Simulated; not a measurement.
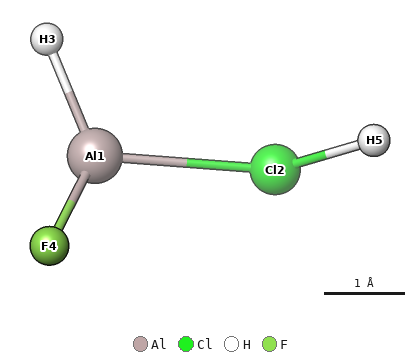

*The structure as given in the input (ball-and-stick view, seen at a tilt; atoms are numbered from 1 in the order of the input). Sticks mark near contacts.*

Bond lengths as drawn: Al–Cl 2.28 Å, Al–F 1.67 Å, Al–H 1.58 Å and Cl–H 1.53 Å.

# Molecular dynamics of AlH$_{2}$ClF (part 1 of 3)

System: AlH$_{2}$ClF, multiplicity 2.
Method: UKS B3LYP/def2-SVP.

It belongs to a series of runs on one base structure; here: dynamics from the highest image of the converged band. Figures and captions count atoms from 1; the log counts them from 0 in places.

The input:
```yaml
crystal:
  periodic: [false, false, false]
  atoms:
    - { symbol: Al, position_ang: [0.022774, -0.311163, 0.098668] }
    - { symbol: Cl, position_ang: [-0.074428, -0.549026, 2.365454] }
    - { symbol: H, position_ang: [1.399841, 0.180328, -0.499642] }
    - { symbol: F, position_ang: [-1.409615, 0.282354, -0.522371] }
    - { symbol: H, position_ang: [-0.051072, 0.397506, 3.56289] }
magnetization:
  spin_polarized: true
  initial_magnetization: 1
basis:
  gaussian: { orbitals: def2-SVP }
hamiltonian:
  xc: b3lyp
md:
  timestep: 0.5
  n_steps: 200
  ensemble: nve
  temperature: 300.0
  initial_velocities: maxwell_boltzmann
  seed: 4225
```

Command:
```bash
dft run input.yaml --threads 1 --pin off --max-ram 2048MiB --backend cpu --events-out ev --progress --plain --runs-dir out
```

Output:
```
Engine: dft, aarch64-unknown-linux-gnu
Functional definition: B3LYP
  parameter a0 = 0.2
  parameter ax = 0.72
  parameter ac = 0.81
  exchange = (1 - a0 - ax)*slater_x + ax*b88_x + a0*exact_x
  correlation = (1 - ac)*vwn_rpa_c + ac*lyp_c
590 factors; integrals over basis functions are off by at most 2.2e-4 eV
mean field evaluation 1: about -21859.5801 eV, gradient 2.6e1 eV
mean field evaluation 2: about -21851.7734 eV, gradient 5.6e1 eV
mean field evaluation 4: about -21862.0519 eV, gradient 1.2e0 eV
mean field evaluation 8: about -21862.0693 eV, gradient 8.5e-2 eV
mean field evaluation 16: about -21862.0694 eV, gradient 8.0e-5 eV
mean field -21862.06940318 eV, -803.4162319238 hartree, gradient 8.0e-5 eV, S^2 0.757875; 0 other end points of the search recorded, 0 dependent functions left out
the calculation of the forces begins
reference -21862.06964995 eV, -803.4162409927 hartree; 21, 20 occupied and 39, 40 virtual orbitals, 590 factors
md step     0: t =     0.00 fs  T =   300.0 K  F+E_penalty+E_count = -21862.06940318 eV  E_kin = 0.116334 eV  conserved = -21861.95306918 eV  (28 SCF iters)
these checks for a lower state are left out or cut short: starts, cluster_reference, orbital_swaps, neighbouring_geometries, increment
590 factors; integrals over basis functions are off by at most 2.2e-4 eV
mean field -21862.06964068 eV, -803.4162406521 hartree, gradient 1.5e-5 eV, S^2 0.758218; 0 other end points of the search recorded, 0 dependent functions left out
the calculation of the forces begins
reference -21862.06988794 eV, -803.4162497386 hartree; 21, 20 occupied and 39, 40 virtual orbitals, 590 factors
md step     1: t =     0.50 fs  T =   300.6 K  F+E_penalty+E_count = -21862.06964068 eV  E_kin = 0.116577 eV  conserved = -21861.95306374 eV  (27 SCF iters)
[... from here on the SCF iterations and repeated set-up lines of each step are left out, up to the last step ...]
md step     2: t =     1.00 fs  T =   302.5 K  F+E_penalty+E_count = -21862.07036596 eV  E_kin = 0.117308 eV  conserved = -21861.95305806 eV  (27 SCF iters)
md step     3: t =     1.50 fs  T =   305.8 K  F+E_penalty+E_count = -21862.07165253 eV  E_kin = 0.118601 eV  conserved = -21861.95305199 eV  (28 SCF iters)
md step     4: t =     2.00 fs  T =   310.8 K  F+E_penalty+E_count = -21862.07358242 eV  E_kin = 0.120537 eV  conserved = -21861.95304537 eV  (27 SCF iters)
md step     5: t =     2.50 fs  T =   317.7 K  F+E_penalty+E_count = -21862.07624917 eV  E_kin = 0.123211 eV  conserved = -21861.95303804 eV  (27 SCF iters)
md step     6: t =     3.00 fs  T =   326.8 K  F+E_penalty+E_count = -21862.07976035 eV  E_kin = 0.126731 eV  conserved = -21861.95302973 eV  (28 SCF iters)
md step     7: t =     3.50 fs  T =   338.4 K  F+E_penalty+E_count = -21862.08424032 eV  E_kin = 0.131220 eV  conserved = -21861.95302072 eV  (28 SCF iters)
md step     8: t =     4.00 fs  T =   352.8 K  F+E_penalty+E_count = -21862.08983056 eV  E_kin = 0.136820 eV  conserved = -21861.95301087 eV  (28 SCF iters)
md step     9: t =     4.50 fs  T =   370.5 K  F+E_penalty+E_count = -21862.09669046 eV  E_kin = 0.143690 eV  conserved = -21861.95300037 eV  (27 SCF iters)
md step    10: t =     5.00 fs  T =   392.0 K  F+E_penalty+E_count = -21862.10499533 eV  E_kin = 0.152006 eV  conserved = -21861.95298938 eV  (28 SCF iters)
md step    11: t =     5.50 fs  T =   417.6 K  F+E_penalty+E_count = -21862.11493297 eV  E_kin = 0.161954 eV  conserved = -21861.95297873 eV  (28 SCF iters)
md step    12: t =     6.00 fs  T =   448.0 K  F+E_penalty+E_count = -21862.12669596 eV  E_kin = 0.173727 eV  conserved = -21861.95296903 eV  (28 SCF iters)
md step    13: t =     6.50 fs  T =   483.5 K  F+E_penalty+E_count = -21862.14047194 eV  E_kin = 0.187511 eV  conserved = -21861.95296128 eV  (29 SCF iters)
md step    14: t =     7.00 fs  T =   524.7 K  F+E_penalty+E_count = -21862.15642941 eV  E_kin = 0.203473 eV  conserved = -21861.95295672 eV  (31 SCF iters)
md step    15: t =     7.50 fs  T =   571.8 K  F+E_penalty+E_count = -21862.17470061 eV  E_kin = 0.221744 eV  conserved = -21861.95295661 eV  (31 SCF iters)
md step    16: t =     8.00 fs  T =   625.1 K  F+E_penalty+E_count = -21862.19536267 eV  E_kin = 0.242401 eV  conserved = -21861.95296216 eV  (31 SCF iters)
md step    17: t =     8.50 fs  T =   684.5 K  F+E_penalty+E_count = -21862.21841950 eV  E_kin = 0.265445 eV  conserved = -21861.95297409 eV  (31 SCF iters)
md step    18: t =     9.00 fs  T =   749.9 K  F+E_penalty+E_count = -21862.24378784 eV  E_kin = 0.290795 eV  conserved = -21861.95299275 eV  (31 SCF iters)
md step    19: t =     9.50 fs  T =   820.8 K  F+E_penalty+E_count = -21862.27128923 eV  E_kin = 0.318271 eV  conserved = -21861.95301779 eV  (29 SCF iters)
md step    20: t =    10.00 fs  T =   896.4 K  F+E_penalty+E_count = -21862.30065148 eV  E_kin = 0.347603 eV  conserved = -21861.95304814 eV  (31 SCF iters)
md step    21: t =    10.50 fs  T =   975.9 K  F+E_penalty+E_count = -21862.33152089 eV  E_kin = 0.378439 eV  conserved = -21861.95308183 eV  (31 SCF iters)
md step    22: t =    11.00 fs  T =  1058.3 K  F+E_penalty+E_count = -21862.36348515 eV  E_kin = 0.410369 eV  conserved = -21861.95311661 eV  (31 SCF iters)
md step    23: t =    11.50 fs  T =  1142.3 K  F+E_penalty+E_count = -21862.39610171 eV  E_kin = 0.442951 eV  conserved = -21861.95315021 eV  (32 SCF iters)
md step    24: t =    12.00 fs  T =  1226.8 K  F+E_penalty+E_count = -21862.42892722 eV  E_kin = 0.475746 eV  conserved = -21861.95318096 eV  (31 SCF iters)
md step    25: t =    12.50 fs  T =  1310.9 K  F+E_penalty+E_count = -21862.46154317 eV  E_kin = 0.508336 eV  conserved = -21861.95320744 eV  (27 SCF iters)
md step    26: t =    13.00 fs  T =  1393.4 K  F+E_penalty+E_count = -21862.49357564 eV  E_kin = 0.540347 eV  conserved = -21861.95322912 eV  (27 SCF iters)
md step    27: t =    13.50 fs  T =  1473.7 K  F+E_penalty+E_count = -21862.52470542 eV  E_kin = 0.571459 eV  conserved = -21861.95324600 eV  (26 SCF iters)
md step    28: t =    14.00 fs  T =  1550.9 K  F+E_penalty+E_count = -21862.55467142 eV  E_kin = 0.601413 eV  conserved = -21861.95325833 eV  (26 SCF iters)
md step    29: t =    14.50 fs  T =  1624.6 K  F+E_penalty+E_count = -21862.58326890 eV  E_kin = 0.630002 eV  conserved = -21861.95326684 eV  (26 SCF iters)
md step    30: t =    15.00 fs  T =  1694.4 K  F+E_penalty+E_count = -21862.61034169 eV  E_kin = 0.657069 eV  conserved = -21861.95327285 eV  (27 SCF iters)
md step    31: t =    15.50 fs  T =  1760.0 K  F+E_penalty+E_count = -21862.63576959 eV  E_kin = 0.682493 eV  conserved = -21861.95327707 eV  (26 SCF iters)
md step    32: t =    16.00 fs  T =  1821.1 K  F+E_penalty+E_count = -21862.65946229 eV  E_kin = 0.706180 eV  conserved = -21861.95328258 eV  (26 SCF iters)
md step    33: t =    16.50 fs  T =  1877.5 K  F+E_penalty+E_count = -21862.68134332 eV  E_kin = 0.728059 eV  conserved = -21861.95328415 eV  (25 SCF iters)
md step    34: t =    17.00 fs  T =  1929.1 K  F+E_penalty+E_count = -21862.70136289 eV  E_kin = 0.748078 eV  conserved = -21861.95328505 eV  (26 SCF iters)
md step    35: t =    17.50 fs  T =  1975.9 K  F+E_penalty+E_count = -21862.71948221 eV  E_kin = 0.766197 eV  conserved = -21861.95328546 eV  (25 SCF iters)
md step    36: t =    18.00 fs  T =  2017.6 K  F+E_penalty+E_count = -21862.73567377 eV  E_kin = 0.782389 eV  conserved = -21861.95328518 eV  (26 SCF iters)
md step    37: t =    18.50 fs  T =  2054.4 K  F+E_penalty+E_count = -21862.74992280 eV  E_kin = 0.796639 eV  conserved = -21861.95328399 eV  (26 SCF iters)
md step    38: t =    19.00 fs  T =  2086.1 K  F+E_penalty+E_count = -21862.76222929 eV  E_kin = 0.808947 eV  conserved = -21861.95328203 eV  (25 SCF iters)
md step    39: t =    19.50 fs  T =  2112.9 K  F+E_penalty+E_count = -21862.77260647 eV  E_kin = 0.819327 eV  conserved = -21861.95327935 eV  (25 SCF iters)
md step    40: t =    20.00 fs  T =  2134.7 K  F+E_penalty+E_count = -21862.78107873 eV  E_kin = 0.827802 eV  conserved = -21861.95327640 eV  (25 SCF iters)
md step    41: t =    20.50 fs  T =  2151.8 K  F+E_penalty+E_count = -21862.78767878 eV  E_kin = 0.834406 eV  conserved = -21861.95327276 eV  (27 SCF iters)
md step    42: t =    21.00 fs  T =  2164.1 K  F+E_penalty+E_count = -21862.79244986 eV  E_kin = 0.839181 eV  conserved = -21861.95326850 eV  (25 SCF iters)
md step    43: t =    21.50 fs  T =  2171.8 K  F+E_penalty+E_count = -21862.79544418 eV  E_kin = 0.842180 eV  conserved = -21861.95326422 eV  (25 SCF iters)
md step    44: t =    22.00 fs  T =  2175.1 K  F+E_penalty+E_count = -21862.79671610 eV  E_kin = 0.843456 eV  conserved = -21861.95326038 eV  (25 SCF iters)
md step    45: t =    22.50 fs  T =  2174.1 K  F+E_penalty+E_count = -21862.79631627 eV  E_kin = 0.843059 eV  conserved = -21861.95325705 eV  (25 SCF iters)
md step    46: t =    23.00 fs  T =  2168.9 K  F+E_penalty+E_count = -21862.79429140 eV  E_kin = 0.841038 eV  conserved = -21861.95325344 eV  (24 SCF iters)
md step    47: t =    23.50 fs  T =  2159.6 K  F+E_penalty+E_count = -21862.79069094 eV  E_kin = 0.837442 eV  conserved = -21861.95324938 eV  (25 SCF iters)
md step    48: t =    24.00 fs  T =  2146.4 K  F+E_penalty+E_count = -21862.78556925 eV  E_kin = 0.832324 eV  conserved = -21861.95324531 eV  (25 SCF iters)
md step    49: t =    24.50 fs  T =  2129.4 K  F+E_penalty+E_count = -21862.77898131 eV  E_kin = 0.825740 eV  conserved = -21861.95324174 eV  (25 SCF iters)
md step    50: t =    25.00 fs  T =  2108.8 K  F+E_penalty+E_count = -21862.77097752 eV  E_kin = 0.817739 eV  conserved = -21861.95323878 eV  (25 SCF iters)
md step    51: t =    25.50 fs  T =  2084.6 K  F+E_penalty+E_count = -21862.76160394 eV  E_kin = 0.808369 eV  conserved = -21861.95323537 eV  (25 SCF iters)
md step    52: t =    26.00 fs  T =  2057.0 K  F+E_penalty+E_count = -21862.75091289 eV  E_kin = 0.797682 eV  conserved = -21861.95323081 eV  (24 SCF iters)
md step    53: t =    26.50 fs  T =  2026.3 K  F+E_penalty+E_count = -21862.73897147 eV  E_kin = 0.785746 eV  conserved = -21861.95322520 eV  (24 SCF iters)
md step    54: t =    27.00 fs  T =  1992.5 K  F+E_penalty+E_count = -21862.72586273 eV  E_kin = 0.772644 eV  conserved = -21861.95321868 eV  (23 SCF iters)
md step    55: t =    27.50 fs  T =  1955.9 K  F+E_penalty+E_count = -21862.71168450 eV  E_kin = 0.758473 eV  conserved = -21861.95321189 eV  (24 SCF iters)
md step    56: t =    28.00 fs  T =  1916.9 K  F+E_penalty+E_count = -21862.69654470 eV  E_kin = 0.743340 eV  conserved = -21861.95320453 eV  (24 SCF iters)
md step    57: t =    28.50 fs  T =  1875.7 K  F+E_penalty+E_count = -21862.68056159 eV  E_kin = 0.727365 eV  conserved = -21861.95319622 eV  (23 SCF iters)
md step    58: t =    29.00 fs  T =  1832.7 K  F+E_penalty+E_count = -21862.66386930 eV  E_kin = 0.710683 eV  conserved = -21861.95318622 eV  (24 SCF iters)
md step    59: t =    29.50 fs  T =  1788.3 K  F+E_penalty+E_count = -21862.64662449 eV  E_kin = 0.693449 eV  conserved = -21861.95317502 eV  (24 SCF iters)
md step    60: t =    30.00 fs  T =  1742.8 K  F+E_penalty+E_count = -21862.62900346 eV  E_kin = 0.675841 eV  conserved = -21861.95316282 eV  (24 SCF iters)
md step    61: t =    30.50 fs  T =  1697.0 K  F+E_penalty+E_count = -21862.61119827 eV  E_kin = 0.658048 eV  conserved = -21861.95315004 eV  (25 SCF iters)
md step    62: t =    31.00 fs  T =  1651.1 K  F+E_penalty+E_count = -21862.59340995 eV  E_kin = 0.640273 eV  conserved = -21861.95313745 eV  (25 SCF iters)
md step    63: t =    31.50 fs  T =  1605.8 K  F+E_penalty+E_count = -21862.57583980 eV  E_kin = 0.622714 eV  conserved = -21861.95312540 eV  (30 SCF iters)
md step    64: t =    32.00 fs  T =  1561.6 K  F+E_penalty+E_count = -21862.55868337 eV  E_kin = 0.605570 eV  conserved = -21861.95311369 eV  (27 SCF iters)
md step    65: t =    32.50 fs  T =  1519.0 K  F+E_penalty+E_count = -21862.54212862 eV  E_kin = 0.589029 eV  conserved = -21861.95309942 eV  (27 SCF iters)
md step    66: t =    33.00 fs  T =  1478.4 K  F+E_penalty+E_count = -21862.52636798 eV  E_kin = 0.573280 eV  conserved = -21861.95308818 eV  (27 SCF iters)
md step    67: t =    33.50 fs  T =  1440.3 K  F+E_penalty+E_count = -21862.51157902 eV  E_kin = 0.558502 eV  conserved = -21861.95307743 eV  (25 SCF iters)
md step    68: t =    34.00 fs  T =  1405.1 K  F+E_penalty+E_count = -21862.49793197 eV  E_kin = 0.544864 eV  conserved = -21861.95306770 eV  (25 SCF iters)
md step    69: t =    34.50 fs  T =  1373.3 K  F+E_penalty+E_count = -21862.48558175 eV  E_kin = 0.532522 eV  conserved = -21861.95305925 eV  (24 SCF iters)
md step    70: t =    35.00 fs  T =  1345.1 K  F+E_penalty+E_count = -21862.47466452 eV  E_kin = 0.521613 eV  conserved = -21861.95305202 eV  (24 SCF iters)
md step    71: t =    35.50 fs  T =  1321.0 K  F+E_penalty+E_count = -21862.46529665 eV  E_kin = 0.512251 eV  conserved = -21861.95304612 eV  (25 SCF iters)
md step    72: t =    36.00 fs  T =  1301.1 K  F+E_penalty+E_count = -21862.45757395 eV  E_kin = 0.504532 eV  conserved = -21861.95304162 eV  (24 SCF iters)
md step    73: t =    36.50 fs  T =  1285.6 K  F+E_penalty+E_count = -21862.45157150 eV  E_kin = 0.498533 eV  conserved = -21861.95303819 eV  (24 SCF iters)
md step    74: t =    37.00 fs  T =  1274.7 K  F+E_penalty+E_count = -21862.44734658 eV  E_kin = 0.494311 eV  conserved = -21861.95303560 eV  (24 SCF iters)
md step    75: t =    37.50 fs  T =  1268.5 K  F+E_penalty+E_count = -21862.44494111 eV  E_kin = 0.491907 eV  conserved = -21861.95303403 eV  (23 SCF iters)
md step    76: t =    38.00 fs  T =  1267.1 K  F+E_penalty+E_count = -21862.44438005 eV  E_kin = 0.491346 eV  conserved = -21861.95303363 eV  (23 SCF iters)
md step    77: t =    38.50 fs  T =  1270.4 K  F+E_penalty+E_count = -21862.44566894 eV  E_kin = 0.492634 eV  conserved = -21861.95303469 eV  (24 SCF iters)
md step    78: t =    39.00 fs  T =  1278.4 K  F+E_penalty+E_count = -21862.44879239 eV  E_kin = 0.495755 eV  conserved = -21861.95303700 eV  (23 SCF iters)
md step    79: t =    39.50 fs  T =  1291.1 K  F+E_penalty+E_count = -21862.45371448 eV  E_kin = 0.500674 eV  conserved = -21861.95304054 eV  (23 SCF iters)
md step    80: t =    40.00 fs  T =  1308.3 K  F+E_penalty+E_count = -21862.46037892 eV  E_kin = 0.507334 eV  conserved = -21861.95304530 eV  (23 SCF iters)
md step    81: t =    40.50 fs  T =  1329.8 K  F+E_penalty+E_count = -21862.46870987 eV  E_kin = 0.515659 eV  conserved = -21861.95305125 eV  (23 SCF iters)
md step    82: t =    41.00 fs  T =  1355.3 K  F+E_penalty+E_count = -21862.47861215 eV  E_kin = 0.525554 eV  conserved = -21861.95305850 eV  (23 SCF iters)
md step    83: t =    41.50 fs  T =  1384.6 K  F+E_penalty+E_count = -21862.48997089 eV  E_kin = 0.536904 eV  conserved = -21861.95306675 eV  (24 SCF iters)
md step    84: t =    42.00 fs  T =  1417.2 K  F+E_penalty+E_count = -21862.50265496 eV  E_kin = 0.549579 eV  conserved = -21861.95307562 eV  (23 SCF iters)
md step    85: t =    42.50 fs  T =  1453.0 K  F+E_penalty+E_count = -21862.51652147 eV  E_kin = 0.563436 eV  conserved = -21861.95308516 eV  (24 SCF iters)
md step    86: t =    43.00 fs  T =  1491.4 K  F+E_penalty+E_count = -21862.53141670 eV  E_kin = 0.578321 eV  conserved = -21861.95309521 eV  (24 SCF iters)
md step    87: t =    43.50 fs  T =  1532.0 K  F+E_penalty+E_count = -21862.54717854 eV  E_kin = 0.594073 eV  conserved = -21861.95310562 eV  (23 SCF iters)
md step    88: t =    44.00 fs  T =  1574.4 K  F+E_penalty+E_count = -21862.56363875 eV  E_kin = 0.610523 eV  conserved = -21861.95311608 eV  (26 SCF iters)
md step    89: t =    44.50 fs  T =  1618.2 K  F+E_penalty+E_count = -21862.58062626 eV  E_kin = 0.627500 eV  conserved = -21861.95312665 eV  (24 SCF iters)
```

The B3LYP/def2-SVP dynamics run behind this (5 atoms in its input) took 8.7 min (wall time) on one thread of Arm Neoverse V1, with a peak memory of 0.14 GiB. The host was shared, so the time is rough. The program was a development build.
